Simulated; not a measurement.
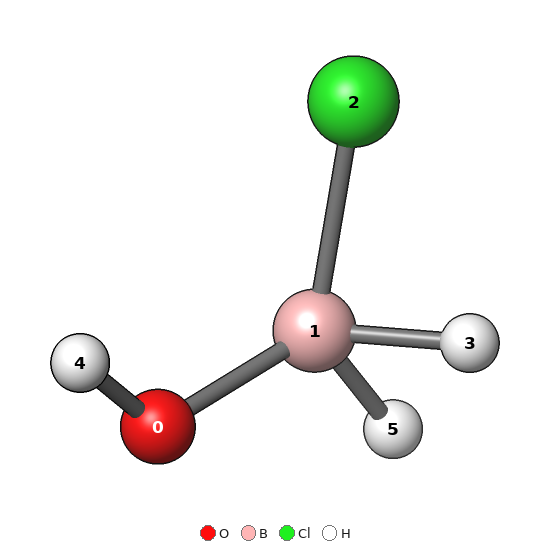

The picture shows the input geometry. Atoms are numbered from 0, in the order of the input.

The calculation was set up as follows.

```yaml
crystal:
  periodic: [false, false, false]
  atoms:
    - {symbol: O, position_ang: [-0.491206, 0.187220, -0.548190]}
    - {symbol: B, position_ang: [0.352394, -0.148671, 0.597299]}
    - {symbol: Cl, position_ang: [1.928189, -0.601537, 0.234120]}
    - {symbol: H, position_ang: [0.921911, 0.667651, 1.173293]}
    - {symbol: H, position_ang: [-0.168609, 0.153483, -1.468124]}
    - {symbol: H, position_ang: [-0.200801, -0.052987, 1.634571]}
basis:
  gaussian: {orbitals: def2-SVP}
total_charge: 1
hamiltonian: {xc: pbe, dispersion: d4}
relax: {f_tol: 0.03, max_steps: 250}
```

It was started with:

```sh
dft run in.yaml --threads 2 --pin off --events-out ev --progress --plain --max-ram 4352MiB
```

What the program printed (its end):

```
mean field -15273.07708850 eV, -561.2752305387 hartree, gradient 1.6e-5 eV, S^2 0.000000; 1 other end points of the search recorded, 0 dependent functions left out
the calculation of the forces begins
reference -15273.07711419 eV, -561.2752314829 hartree; 16, 16 occupied and 45, 45 virtual orbitals, 666 factors
Total energy: -15273.14918384 eV, -561.2778799936 hartree
Atom 0 at    -0.408198     0.239018    -0.518421 Å, force    -0.002281    -0.000858    -0.007791 eV/Å
Atom 1 at     0.635257    -0.090026     0.178630 Å, force    -0.000031    -0.000231    -0.003992 eV/Å
Atom 2 at     2.169269    -0.763162     0.195973 Å, force     0.001402    -0.001149     0.001940 eV/Å
Atom 3 at     0.416526     0.713873     1.573305 Å, force    -0.000818     0.002186     0.001471 eV/Å
Atom 4 at    -0.469423     0.073914    -1.485710 Å, force     0.000096     0.001621     0.005748 eV/Å
Atom 5 at    -0.001553     0.031541     1.679192 Å, force     0.001632    -0.001569     0.002623 eV/Å
Dipole moment:    -0.527716     0.251937     0.129973 e Å
```

Cost: the calculation behind this (6 atoms in its input) needed 7.5 s on 2 threads of Arm Neoverse V2. The host was shared, so the time is rough. The program was a development build.
